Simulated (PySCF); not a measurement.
# C$_{5}$H$_{10}$O (SMILES C[C@H](O)C1CC1): what the fields show

```yaml
atoms:
  - { symbol: C, position_ang: [1.9505, 0.1850, -0.0211] }
  - { symbol: C, position_ang: [0.6536, -0.6199, 0.0933] }
  - { symbol: O, position_ang: [0.7218, -1.8139, -0.6614] }
  - { symbol: C, position_ang: [-0.5371, 0.2278, -0.3113] }
  - { symbol: C, position_ang: [-1.9181, -0.1712, 0.1150] }
  - { symbol: C, position_ang: [-1.2678, 1.0343, 0.7194] }
  - { symbol: H, position_ang: [2.7983, -0.4307, 0.2685] }
  - { symbol: H, position_ang: [1.9065, 1.0564, 0.6259] }
  - { symbol: H, position_ang: [2.0988, 0.5196, -1.0470] }
  - { symbol: H, position_ang: [0.5250, -0.9605, 1.1262] }
  - { symbol: H, position_ang: [0.8115, -1.5830, -1.5930] }
  - { symbol: H, position_ang: [-0.4364, 0.6647, -1.2996] }
  - { symbol: H, position_ang: [-2.7322, -0.0252, -0.5785] }
  - { symbol: H, position_ang: [-2.0183, -1.0557, 0.7246] }
  - { symbol: H, position_ang: [-0.9305, 0.9692, 1.7429] }
  - { symbol: H, position_ang: [-1.6331, 2.0120, 0.4436] }
```

Geometry: GFN2-xTB.

The calculation used PySCF, PBE0/pcSseg-1, SCF density, gas phase, non-relativistic.

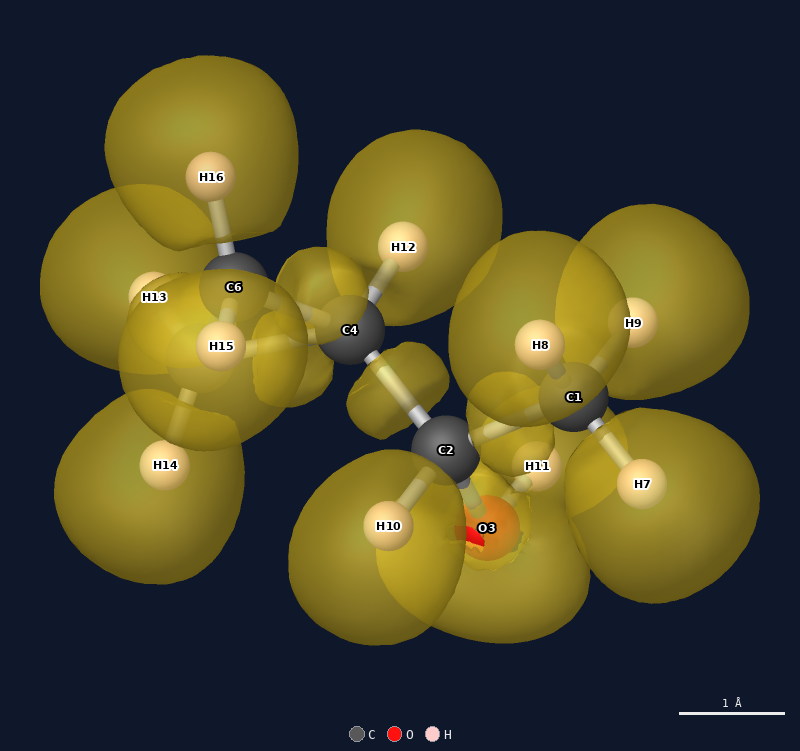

Figure 1. Isosurface of the ELF at 0.75 (yellow), seen at an oblique angle. Core shells and regions of very low density are left out.

Q: Where are the electrons localised?

A: The surface consists of five regions between bonded C–C atoms (shared pairs), nine regions around hydrogen nuclei and one joined region spread over several atoms (H, O), in which their bonds and any lone pairs are merged. Along the contacts the grid gives the following. C–O (1.41 Å): the ELF peaks at about 0.90 between the atoms, as expected for a polar covalent bond. C–C (1.50 Å): the ELF peaks at about 0.90 between the atoms (a shared electron pair).

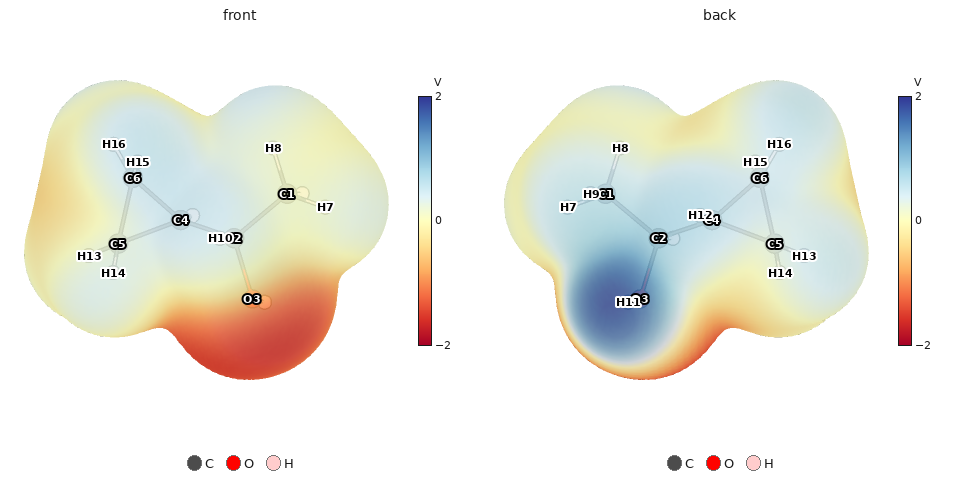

Figure 2. The electrostatic potential painted on the density surface at 0.001 e/bohr³, seen from the front and from behind; the colour scale runs from red (negative) to blue (positive).

Q: Where is the surface potential most negative and most positive?

A: The most negative region (about −1.6 V) lies over O3, the most positive (about +1.7 V) over H11. O3 is a likely acceptor of a hydrogen bond.

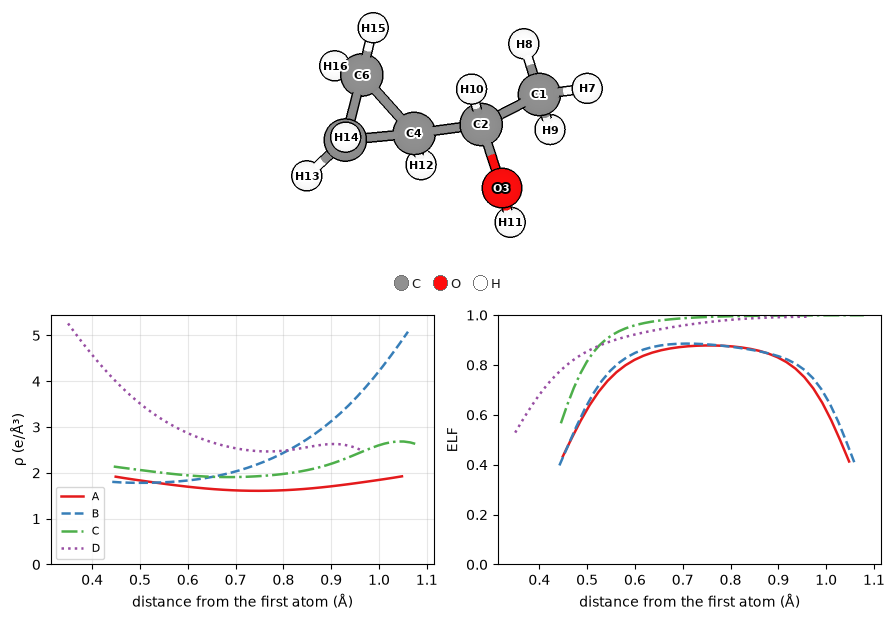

Figure 3. Electron density and electron localisation function along straight lines between neighbouring atoms. The curves leave out the atomic cores. The structure is drawn too.

Q: Which curve belongs to which contact (C–C, C–H, C–O and O–H)? The first atom named is at distance zero.

A: Curve A: C–C (1.50 Å): ρ at the midpoint is about 1.6 e/Å³; the ELF peaks at about 0.90 between the atoms, as expected for a shared electron pair. Curve B: C–O (1.41 Å): ρ at the midpoint is about 2.1 e/Å³, with its minimum of 1.8 e/Å³ about 0.5 Å from C; the ELF peaks at about 0.90 between the atoms; a polar covalent bond. Curve C: C–H (1.08 Å): ρ at the midpoint is about 2 e/Å³; the ELF climbs to about 1 towards the hydrogen, as it does in any bond to H; an ordinary covalent bond to hydrogen. Curve D: O–H (0.96 Å): the density is about 3.7 e/Å³ at the midpoint; the ELF climbs to about 1 towards the hydrogen (a covalent bond by its length).

Run time: a run of the PBE0/pcSseg-1 NMR shielding calculation behind this (16 atoms in its input) took 17 s of wall time on one thread of Arm Neoverse V2, with a peak memory of 0.71 GiB. The host was shared with other jobs.
